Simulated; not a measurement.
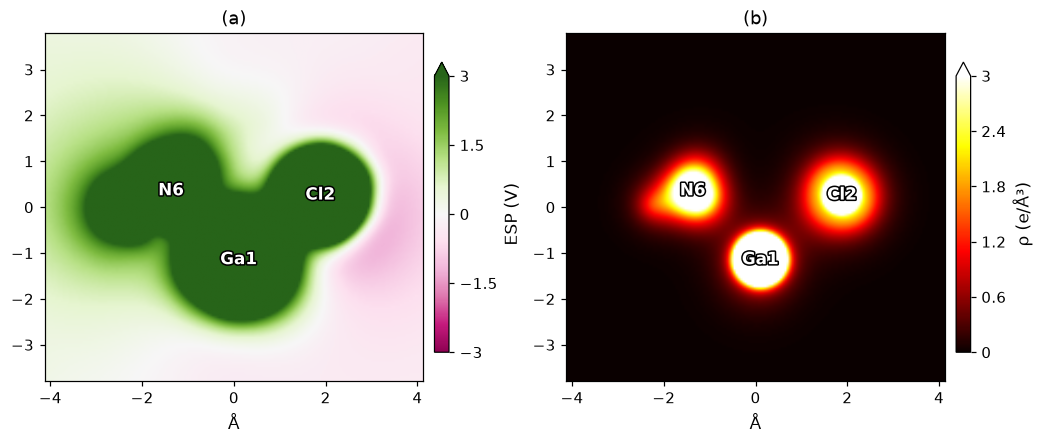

ClGaH$_{5}$N···H$_{2}$O. (a) molecular electrostatic potential; (b) electron density on the plane of atoms Cl2, Ga1 and N6.

Computed with an electronic-structure code, RKS PBE/def2-SVP.

Input

```
crystal:
  periodic: [false, false, false]
  atoms:
    - { symbol: Ga, position_ang: [-1.553153, -0.607256, -1.262736] }
    - { symbol: Cl, position_ang: [-1.18922, 1.552815, -1.689874] }
    - { symbol: H, position_ang: [-0.448056, -1.530372, -1.886525] }
    - { symbol: H, position_ang: [-2.9646, -0.908353, -0.6519] }
    - { symbol: H, position_ang: [0.808555, 0.01193, 1.260475] }
    - { symbol: "N", position_ang: [0.033189, -0.604488, 1.525011] }
    - { symbol: H, position_ang: [1.16198, 1.733145, -0.532421] }
    - { symbol: O, position_ang: [1.972973, 1.356007, -0.139486] }
    - { symbol: H, position_ang: [0.420559, -1.498934, 1.850662] }
    - { symbol: H, position_ang: [-0.455316, -0.179293, 2.322087] }
    - { symbol: H, position_ang: [2.21309, 0.674899, -0.795295] }
basis:
  gaussian: { orbitals: def2-SVP }
hamiltonian:
  xc: pbe
relax:
  f_tol: 0.03
  max_steps: 50
output:
  orbitals: {}
```

Command:

```sh
dft run input.yaml --threads 2 --pin off --max-ram 3072MiB --backend cpu --events-out ev --progress --plain --runs-dir out
```

The fields are those of the run's last geometry, not of the input's.

Question: Interpret the plot.

Answer:
- The section cuts through Ga, Cl and N sites.
- Ga–N (2.10 Å): the density is about 0.51 e/Å³ at the midpoint.
- Ga–Cl (2.27 Å): ρ at the midpoint is about 0.54 e/Å³.
- Outside the dense part of the complex the potential is most negative (−1.2 V) near Cl2.

Run time: the PBE/def2-SVP relaxation behind this (11 atoms in its input) took 21 s of wall time on 2 threads of Arm Neoverse V2, with a peak memory of 0.16 GiB. The host was shared with other jobs. The program was a development build.
